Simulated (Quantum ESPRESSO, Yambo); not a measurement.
# A GW chain in Yambo: BP (honeycomb monolayer), part 2 of 2

Wanted: ground state, empty states, screening and self-energy for BP (honeycomb monolayer).

Quantum ESPRESSO 7.5 and Yambo 5.3.0; PBE and many-body steps on it, plane waves. Known limits of the many-body steps: not at the basis limit.

So far. Step 3 (Bands along the symmetry lines): The gap is 0.899 eV, as in the run before at this level. Step 4 (Empty states on the mesh, 9×9×1 mesh, 62 bands): On this mesh the gap is 0.899 eV.

## 5. Conversion and set-up

This step: Yambo 5.3.0; conversion and set-up on PBE, plane waves, norm-conserving pseudopotentials.

The states are converted to the many-body program's format and the q mesh is built.

Launch:

```console
(cd o/x.save; p2y > p2y.log; mv SAVE ../..); yambo > setup.log
```

Log:

```text
 Yambo, version 5.3.0

 [02] CORE Variables Setup
 =========================

  [02.01] Unit cells
  ==================

  Cell kind             :  HCP
  Atoms in the cell     :  B  P
  number of B  atoms    :  1
  number of P  atoms    :  1

  List of atomic masses
  Mass of B     :  10.81000
  Mass of P     :  30.97400

  List of atomic coordinates    : [cc]
  B1       : -0.30358E-09   3.5055       13.228      order 1
  P1       :   3.03583   1.75274  13.22808  order 2

  Alat factors          :   6.07166   5.25821  26.45617 [a.u.]
  Direct lattice volume :  844.6423 [a.u.]
  Direct lattice vectors:  A[ 1 ]  A[ 2 ]  A[ 3 ]
   A[ 1 ]:  1.000000 -0.000000  0.000000  [iru]
   6.071663 -0.000000  0.000000  [cc]
   A[ 2 ]: -0.500000  1.000000  0.000000  [iru]
  -3.035831  5.258214  0.000000  [cc]
   A[ 3 ]:  0.000000  0.000000  1.000000  [iru]
    0.00000   0.00000  26.45617  [cc]

  Recip. lattice volume :  0.293675 [a.u.]
  Recip. lattice vectors:  B[ 1 ]  B[ 2 ]  B[ 3 ]
   B[ 1 ]:  1.000000  0.500000  0.000000  [iku]
   1.034838  0.597464 -0.000000  [cc]
   B[ 2 ]:  0.000000  1.000000  0.000000  [iku]
   0.000000  1.194928 -0.000000  [cc]
   B[ 3 ]:  0.000000  0.000000  1.000000  [iku]
  -0.000000 -0.000000  0.237494  [cc]

  [02.02] Symmetries
  ==================

  Inversion symmetry    : yes
  Spatial inversion     : no
  Inversion index       :  13
  K-space Time-reversal : yes
  Magnetic symmetries   : no
  Time-reversal derived K-space symmetries:  13  24
  Group table correct   : yes
  Symmetries units      :  [cc]

   [S  1]:   1.0000       0.0000       0.0000     -0.65243E-17   1.0000       0.0000       0.0000       0.0000       1.0000
   [S  2]:  -1.0000       0.0000       0.0000      0.65243E-17   1.0000       0.0000       0.0000       0.0000      -1.0000
   [S  3]: -0.500000  0.866025  0.000000 -0.866025 -0.500000  0.000000  0.000000  0.000000  1.000000
[...]
[S  9]: -0.500000 -0.866025  0.000000  0.866025 -0.500000  0.000000  0.000000  0.000000 -1.000000
   [S 10]: -0.500000  0.866025  0.000000 -0.866025 -0.500000  0.000000  0.000000  0.000000 -1.000000
     [... 12 further rows ...]
   [S*23]: -0.500000 -0.866025 -0.000000 -0.866025  0.500000 -0.000000 -0.000000 -0.000000 -1.000000
   [S*24]: -0.500000  0.866025 -0.000000  0.866025  0.500000 -0.000000 -0.000000 -0.000000 -1.000000

  [02.03] Reciprocal space
  ========================

  nG shells         :  3110
  nG charge         :   63979
  nG WFs            :  10039
  nC WFs            :   8046
  G-vecs. in first 80 shells:  [ Number ]
     1    3    5    7    9   11   17   29   41
    53   55   67   69   81   93   95  107  113
   125  137  139  151  163  175  177  189  195
[...]
787   799   801   825   837   849   861   873
  ...
  Shell energy in first 80 shells:  [ mHa ]
[...]
WF components:   7899
  K [ 2]         [rlu]:  0.000000  0.111111  0.000000
         WF components:   7938
  K [ 3]         [rlu]:  0.000000  0.222222  0.000000
         WF components:   7980
[...]
K [ 8]         [rlu]:  0.111111  0.333333  0.000000
[...]
K [ 9]         [rlu]:  0.111111  0.444444  0.000000
[...]
K [10]         [rlu]:  0.222222  0.222222  0.000000
[...]
K [11]         [rlu]:  0.222222  0.333333  0.000000
         WF components:   8013
  K [12]         [rlu]:  0.333333  0.333333  0.000000
         WF components:   8046

  [02.05] Energies & Occupations
  ==============================

  [X] === General ===
  [X] Electronic Temperature                        :  0.000000  0.000000 [eV K]
  [X] Bosonic    Temperature                        :  0.000000  0.000000 [eV K]
  [X] Finite Temperature mode                       : no
  [X] El. density                                   :  0.63917E+23 [cm-3]
  [X] Fermi Level                                   : -2.490658 [eV]

  [X] === Gaps and Widths ===
  [X] Conduction Band Min                           :  0.898579 [eV]
  [X] Valence Band Max                              :  0.000000 [eV]
  [X] Filled Bands                                  :   4
  [X] Empty Bands                                   :    5   62
  [X] Direct Gap                                    :  0.898579 [eV]
  [X] Direct Gap localized at k                     :  12
  [X] Indirect Gap                                  :  0.898579 [eV]
  [X] Indirect Gap between kpts                     :  12  12
  [X] Last valence band width                       :  2.750290 [eV]
  [X] 1st conduction band width                     :  3.404666 [eV]

  E @ K [ 1]:  [eV]
  -13.68553  -4.13792  -1.66563  -1.66563   3.75799   4.65617   4.65617   5.07502
  occ @ K [ 1]
[...]
E @ K [ 2]:  [eV]
[...]
occ @ K [ 2]
[...]
E @ K [ 3]:  [eV]
[...]
occ @ K [ 3]
[...]
E @ K [ 8]:  [eV]
[...]
occ @ K [ 8]
[...]
E @ K [ 9]:  [eV]
[...]
occ @ K [ 9]
[...]
E @ K [10]:  [eV]
[...]
occ @ K [10]
[...]
E @ K [11]:  [eV]
[...]
occ @ K [11]
[...]
E @ K [12]:  [eV]
  -10.26454  -7.90816  -6.26479   0.00000   0.89858   6.39671   7.27234   8.46025
  occ @ K [12]
   2.000000  2.000000  2.000000  2.000000  0.000000  0.000000  0.000000  0.000000

 [03] Transferred momenta grid and indexing
 ==========================================

 IBZ Q-points                                      :  12
 BZ  Q-points                                      :   81

 K/Q-points units:
 rlu = crystal or reduced units; cc = cartesian coordinates; iku = interal k-units

 Q [ 1]         [rlu]:  0.000000  0.000000  0.000000
 Q [ 2]         [rlu]: -0.83707E-18  0.11111       0.0000
 Q [ 3]         [rlu]: -0.16741E-17  0.22222       0.0000
[...]
Q [ 8]         [rlu]:  0.111111  0.333333  0.000000
 Q [ 9]         [rlu]:  0.111111  0.444444  0.000000
 Q [10]         [rlu]:  0.222222  0.222222  0.000000
 Q [11]         [rlu]:  0.222222  0.333333  0.000000
 Q [12]         [rlu]:  0.333333  0.333333  0.000000

  [03.01] X indexes
  =================

   [03.01.01] Sigma indexes
   ========================

 [06] Game Over & Game summary
```

## 6. Screening and self-energy, 9×9×1 mesh, 62 bands, screening to 129.3 eV

Now the one-shot GW correction: screening in the RPA, then the self-energy of the levels asked for.

This step: G0W0 on PBE, plane waves, norm-conserving pseudopotentials.

The input, gw1.in:

```
HF_and_locXC
gw0
dyson
ppa
em1d
rim_cut
rim_w
RandQpts= 3000000
RandGvec= 100 RL
CUTGeo= "slab z"
RandGvecW= 9 RL
EXXRLvcs= 68 Ry
VXCRLvcs= 272 Ry
Chimod= "HARTREE"
% BndsRnXp
 1 | 62 |
%
NGsBlkXp= 9.5 Ry
% LongDrXp
 1 | 1 | 0 |
%
% GbndRnge
 1 | 62 |
%
DysSolver= "n"
ExtendOut
PPAPntXp= 27.21138 eV
% QPkrange
 1 | 12 | 3 | 7 |
%
```

Launch:

```console
OMP_NUM_THREADS=1 mpirun -n 4 yambo -F gw1.in -J gw1 -C gw1 > gw1.log
```

Log:

```text
 Yambo, version 5.3.0

 [02] CORE Variables Setup
 =========================

  [... cell, symmetries and grids as in the set-up ...]

  [02.05] Energies & Occupations
  ==============================

  [X] === General ===
  [X] Electronic Temperature                        :  0.000000  0.000000 [eV K]
  [X] Bosonic    Temperature                        :  0.000000  0.000000 [eV K]
  [X] Finite Temperature mode                       : no
  [X] El. density                                   :  0.63917E+23 [cm-3]
  [X] Fermi Level                                   : -2.490658 [eV]

  [X] === Gaps and Widths ===
  [X] Conduction Band Min                           :  0.898579 [eV]
  [X] Valence Band Max                              :  0.000000 [eV]
  [X] Filled Bands                                  :   4
  [X] Empty Bands                                   :    5   62
  [X] Direct Gap                                    :  0.898579 [eV]
  [X] Direct Gap localized at k                     :  12
  [X] Indirect Gap                                  :  0.898579 [eV]
  [X] Indirect Gap between kpts                     :  12  12
  [X] Last valence band width                       :  2.750290 [eV]
  [X] 1st conduction band width                     :  3.404666 [eV]

 [03] Transferred momenta grid and indexing
 ==========================================

 IBZ Q-points                                      :  12
 BZ  Q-points                                      :   81

 K/Q-points units:
 rlu = crystal or reduced units; cc = cartesian coordinates; iku = interal k-units

 Q [ 1]         [rlu]:  0.000000  0.000000  0.000000
 Q [ 2]         [rlu]: -0.83707E-18  0.11111       0.0000
 Q [ 3]         [rlu]: -0.16741E-17  0.22222       0.0000
 Q [ 4]         [rlu]: -0.25112E-17  0.33333       0.0000
 Q [ 5]         [rlu]: -0.33483E-17  0.44444       0.0000
 Q [ 6]         [rlu]:  0.111111  0.111111  0.000000
 Q [ 7]         [rlu]:  0.111111  0.222222  0.000000
 Q [ 8]         [rlu]:  0.111111  0.333333  0.000000
 Q [ 9]         [rlu]:  0.111111  0.444444  0.000000
 Q [10]         [rlu]:  0.222222  0.222222  0.000000
 Q [11]         [rlu]:  0.222222  0.333333  0.000000
 Q [12]         [rlu]:  0.333333  0.333333  0.000000

 [04] Coloumb potential Random Integration (RIM)
 ===============================================

 Performing RIM of v_slab

  [04.01] RIM initialization
  ==========================

  * Diagonal components only detected *

  8 x (sBL volume)        :  0.029005 [a.u.]
  sBZ random points       :  3000000
  Points outside the sBZ  :  24001124
  RL volume               :  0.293675 [a.u.]
  Integrated volume       :  0.293661 [a.u.]

  [04.02] RIM integrals
  =====================

  Gamma point sphere radius             :  0.031175 [a.u.]
  Points outside the sphere             :  2398760
  [Int_sBZ(q=0) 1/q^2]*(Vol_sBZ)^(-1/3) =:  7.241920
                                 should be <:  7.795600

  Summary of Coulomb integrals for non-metallic bands |Q|[au] RIM/Bare

  Q [1] 0.100000E-4 0.928975 * Q [2] 0.132770 0.899215
  Q [6] 0.229964 0.987877 * Q [3] 0.265539 0.999049
  Q [7] 0.351276 1.008890 * Q [4] 0.398309 1.009723
  Q [10] 0.459928 1.009142 * Q [8] 0.478708 1.008838
  Q [5] 0.531079 1.007832 * Q [11] 0.578730 1.006894
  Q [9] 0.608427 1.006371 * Q [12] 0.689892 1.005094
  Non-periodic chartesian directions : none
  Optical renormalization            :  26.45617 [au]
  Polarizability dimension           : length

 [05] Coloumb potential CutOffslab
 =================================

 Cut directionsZ
 Slab Cutoff:Z
 Symmetry test passed : yes

 [06] Dipoles
 ============

  [06.01] Setup: observables and procedures
  =========================================

 [07] Dynamic Dielectric Matrix (PPA)
 ====================================

 [WR./gw1//ndb.pp]---------------------------------------------------------------
  Brillouin Zone Q/K grids (IBZ/BZ)                :   12   81   12   81
  RL vectors                                       :  10053 [WF]
  Coulomb cutoff potential                         : slab z
  Electronic Temperature                           :  0.000000 [K]
  Bosonic    Temperature                           :  0.000000 [K]
  PPA    diel. fun.  energies                      : Perdew, Burke & Ernzerhof(X)+Perdew, Burke & Ernzerhof(C)
  wavefunctions                                    : Perdew, Burke & Ernzerhof(X)+Perdew, Burke & Ernzerhof(C)
  Global Gauge                                     : length
  X matrix size                                    :   441
  X band range                                     :    1   62
  X e/h energy range                               : -1.000000 -1.000000 [eV]
  X Time ordering                                  : R
  X Hxc Kernel                                     : HARTREE
  X Drude frequency                                :  0.000000  0.000000
  X poles                                          :  100.0000 [o/o]
  RL vectors in the sum                            :  10053
  [r,Vnl] included                                 : yes
  Field direction                                  :  0.707107E-5  0.707107E-5   0.00000
  BZ energy Double Grid                            : no
  BZ energy DbGd points                            : 0
  BZ Q point size factor                           : -1.000000
  X Optical Averaged directions                    : none

 [08] Local Exchange-Correlation + Non-Local Fock
 ================================================

 [VXC] Plane waves :   63979
 [EXS] Plane waves :   7923

 QP @ state[ 1 ] K range:   1  12
 QP @ state[ 1 ] b range:   3   7

 [xc] Functional : Perdew, Burke & Ernzerhof(X)+Perdew, Burke & Ernzerhof(C)
 [xc] LIBXC used to calculate xc functional
  PP Number of Atomic Species                      :  2
  NLCC RL compoments                               :   63979
  PP Number of Atomic Species                      :  2
  NLCC RL compoments                               :   63979

 [xc] E_xc :  -2.750801 [Ha]
      E_xc :  -5.501601 [Ry]

  Local XC kind (lXC) : Perdew, Burke & Ernzerhof(X)+Perdew, Burke & Ernzerhof(C)
  Non-Local XC kind (nlXC) : Hartree-Fock

  Corrections @ K [1] :  [eV]
 <3|nlXC|3> = -16.22393 -0.54486E-17 <3|lXC|3> = -13.53972  0.20723E-29
 <4|nlXC|4> = -16.22393 -0.40484E-17 <4|lXC|4> = -13.53972 -0.37763E-15
 <5|nlXC|5> = -1.494035 -0.16856E-18 <5|lXC|5> = -4.000664 -0.47204E-16
 <6|nlXC|6> = -6.554469 -0.37982E-17 <6|lXC|6> = -11.86842 -0.18882E-15
 <7|nlXC|7> = -6.554468  0.47142E-18 <7|lXC|7> = -11.86842 -0.18882E-15

  Corrections @ K [2] :  [eV]
 <3|nlXC|3> = -16.32954  0.45219E-17 <3|lXC|3> = -13.30938 -0.94408E-16
 <4|nlXC|4> = -16.20744 -0.12501E-17 <4|lXC|4> = -13.41389 -0.18882E-15
 <5|nlXC|5> = -2.138225  0.37393E-18 <5|lXC|5> = -5.022499 -0.94408E-16
 <6|nlXC|6> = -5.723170  0.22124E-17 <6|lXC|6> = -10.53718  0.28323E-15
 <7|nlXC|7> = -0.422092  0.16718E-18 <7|lXC|7> = -2.017400 -0.47204E-16

  Corrections @ K [3] :  [eV]
[...]
Corrections @ K [4] :  [eV]
[...]
Corrections @ K [5] :  [eV]
[...]
[... 6 further k-points ...]
  Corrections @ K [12] :  [eV]
 <3|nlXC|3> = -16.44277 -0.70052E-17 <3|lXC|3> = -12.01360  0.94408E-16
 <4|nlXC|4> = -11.79139 -0.87063E-17 <4|lXC|4> = -10.93850  0.18882E-15
 <5|nlXC|5> = -7.386366 -0.31134E-17 <5|lXC|5> = -10.58342  0.28323E-15
 <6|nlXC|6> = -3.308467  0.10948E-17 <6|lXC|6> = -7.644568  0.35403E-16
 <7|nlXC|7> = -4.993594  0.38090E-19 <7|lXC|7> = -10.95066 -0.37763E-15

  [08.01] Hartree-Fock occupations report
  =======================================

  [Hartree-Fock] === General ===
  [Hartree-Fock] Electronic Temperature             :  0.000000  0.000000 [eV K]
  [Hartree-Fock] Bosonic    Temperature             :  0.000000  0.000000 [eV K]
  [Hartree-Fock] Finite Temperature mode            : no
  [Hartree-Fock] El. density                        :  0.63917E+23 [cm-3]
  [Hartree-Fock] Fermi Level                        : -2.490658 [eV]

  [Hartree-Fock] === Gaps and Widths ===
  [Hartree-Fock] Conduction Band Min                :  4.095631 [eV]
  [Hartree-Fock] Valence Band Max                   : -0.852893 [eV]
  [Hartree-Fock] Filled Bands                       :   4
  [Hartree-Fock] Empty Bands                        :    5   62
  [Hartree-Fock] Direct Gap                         :  4.948524 [eV]
  [Hartree-Fock] Direct Gap localized at k          :  12
  [Hartree-Fock] Indirect Gap                       :  4.948524 [eV]
  [Hartree-Fock] Indirect Gap between kpts          :  12  12
  [Hartree-Fock] Last valence band width            :  4.902636 [eV]
  [Hartree-Fock] 1st conduction band width          :  5.353926 [eV]

 [09] Dyson equation: Newton solver
 ==================================

  [09.01] RIM-W interpolation
  ===========================

  [WARNING] RIM-W works only for 2D semiconductors with slab cutoff
  Found compatible q grid: 2D
  q_min[ 1 ]:  0.11111      0.97855E-12   0.0000     [rlu]
   0.111111  0.055556  0.000000 [iku]
  q_min[ 2 ]:  0.83707E-18  0.11111       0.0000     [rlu]
   0.83707E-18  0.11111       0.0000     [iku]
  G-vectors :   9
  G-vectors loaded:   61
  Number of interpolated frequencies:  2

  Evaluating coefficients q = 0
  Evaluating coefficients q = 0

  [09.02] RIM-W integrals
  =======================

  8 x (sBL volume)        :  0.029005 [a.u.]
  sBZ random points       :  3000000
  Points outside the sBZ  :  24001124
  RL volume               :  0.293675 [a.u.]
  Integrated volume       :  0.293661 [a.u.]

  [09.03] RIM integrals
  =====================

  Comparison between head Wc = W - v averages: < Wc > [au] RIM-W/RIM

   < -Wc [Q = 1] > 0.282566E-1 0.453913E-4 * < -Wc [Q = 2] > 0.004781 0.004660
   < -Wc [Q = 3] > 0.946237E-3 0.927701E-3 * < -Wc [Q = 4] > 0.323344E-3 0.319610E-3
   < -Wc [Q = 5] > 0.145383E-3 0.144287E-3 * < -Wc [Q = 6] > 0.001358 0.001324
   < -Wc [Q = 7] > 0.452195E-3 0.445747E-3 * < -Wc [Q = 8] > 0.194334E-3 0.192674E-3
   < -Wc [Q = 9] > 0.988821E-4 0.983263E-4 * < -Wc [Q = 10] > 0.216384E-3 0.214335E-3
   < -Wc [Q = 11] > 0.114120E-3 0.113450E-3 * < -Wc [Q = 12] > 0.691540E-4 0.688743E-4

  Comparison between head Wc = W - v averages: < Wc > [au] RIM-W/RIM

   < -Wc [G = 1,G`=0] > 0.282566E-1 0.453913E-4 * < -Wc [G = 2,G`=0] >-0.001299 0.000000
   < -Wc [G = 3,G`=0] >-0.001299 0.000000 * < -Wc [G = 4,G`=0] > 0.731193E-4  0.00000
   < -Wc [G = 5,G`=0] > 0.731193E-4  0.00000 * < -Wc [G = 6,G`=0] >-0.279773E-4  0.00000
   < -Wc [G = 7,G`=0] >-0.279773E-4  0.00000 * < -Wc [G = 8,G`=0] >-0.357430E-5  0.00000
   < -Wc [G = 9,G`=0] >-0.357430E-5  0.00000

 [10] G0W0 (W PPA)
 =================

 [  GW  ] Bands range     :    1   62
 [GW/PPA] G damping       :  0.100000 [eV]

 QP @ state[ 1 ] K range:   1  12
 QP @ state[ 1 ] b range:   3   7

  Sc/G bands                                       :    1   62
  Sc/G damping                                     :  0.100000 ev
  Sc bands terminator                              : no
  Sx RL components                                 :   7923

  QP @ state[ 1 ] K range                          :   1  12
  QP @ state[ 1 ] b range                          :   3   7
  GF energies kind                                 : Perdew, Burke & Ernzerhof(X)+Perdew, Burke & Ernzerhof(C)
  GF WF`s kind                                     : Perdew, Burke & Ernzerhof(X)+Perdew, Burke & Ernzerhof(C)
  Xs energies kind                                 : Perdew, Burke & Ernzerhof(X)+Perdew, Burke & Ernzerhof(C)
  Xs WF`s kind                                     : Perdew, Burke & Ernzerhof(X)+Perdew, Burke & Ernzerhof(C)

 [14] Game Over & Game summary
```

This step gave:

```yaml
g0w0_gap_on_the_mesh: 1.934 eV
starting_gap_on_the_mesh: 0.8986 eV
k_of_the_valence_top: 0.3333, 0.3333, 0
k_of_the_conduction_bottom: 0.3333, 0.3333, 0
least_direct_g0w0_gap_on_the_computed_points: 1.934 eV
z_at_the_valence_top: 0.7195
z_at_the_conduction_bottom: 0.7201
```

The gap on the mesh goes from 0.90 eV to 1.93 eV, a correction of +1.04 eV.

Limits: finite bands, cutoff and mesh. v1 is the top filled band, c1 the lowest empty one. The levels before and after the correction (eV, zero at the valence-band top of each column):

|  | conduction bottom | valence top |
| --- | --- | --- |
| Kohn-Sham | 0.90 | 0.00 |
| G0W0 | 1.93 | 0.00 |

|  | level | energy (eV) |
| --- | --- | --- |
| Kohn-Sham | (0.333 0.333 0) v2 | -6.265 |
| Kohn-Sham | (0.333 0.333 0) v1 | 0.000 |
| Kohn-Sham | (0.333 0.333 0) c1 | 0.899 |
| Kohn-Sham | (0.333 0.333 0) c2 | 6.397 |
| Kohn-Sham | (0.333 0.333 0) c3 | 7.272 |
| G0W0 | (0.333 0.333 0) v2 | -6.443 |
| G0W0 | (0.333 0.333 0) v1 | 0.000 |
| G0W0 | (0.333 0.333 0) c1 | 1.934 |
| G0W0 | (0.333 0.333 0) c2 | 7.317 |
| G0W0 | (0.333 0.333 0) c3 | 8.678 |

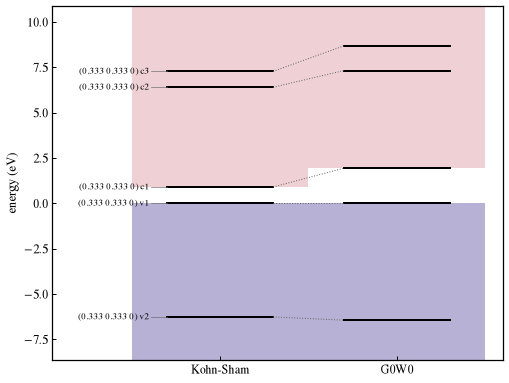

Levels before and after the correction. Shaded: valence and conduction bands.

## 7. Where the time went

Times are wall times on the hardware named with each run, good to a factor of about two.

| step | time | memory (GiB) |
| --- | --- | --- |
| ground state | 6.8 s | 0.33 |
| bands along the symmetry lines | 4.4 s | 0.25 |
| empty states on the mesh | 11 s | 0.41 |

## 8. Results

* PBE gap: 0.90 eV, direct
* G0W0 gap on the mesh: 1.93 eV
* GW settings: 9×9×1 mesh, 62 bands, screening to 129.3 eV, Godby-Needs plasmon pole
* known limits: not at the basis limit

G0W0 moves the gap on the mesh from 0.90 eV to 1.93 eV (+1.04 eV), with Z of 0.72 and 0.72 at the edges. The dearest step here is «screening and self-energy». Bands and cutoff are finite, so the gap is not at the basis limit. The miss can reach some tenths of an eV and take either sign; the mesh is an error of its own.

[Paths, hosts, dates, memory and timing lines, banners, echoed tables and standing remarks are left out of the program output.]

[Logs are printed without paths, hosts, clocks, repeated set-up lines and the standing remarks that a program may print on its own settings, such as how far it seeks lower states.]

[Runs of the session that timed out or met a known fault of the program may be left out.]

[Hosts, paths, dates, database ids (printed as entryN), source tags and the programs' standing remarks are cut or masked in the printed files.]
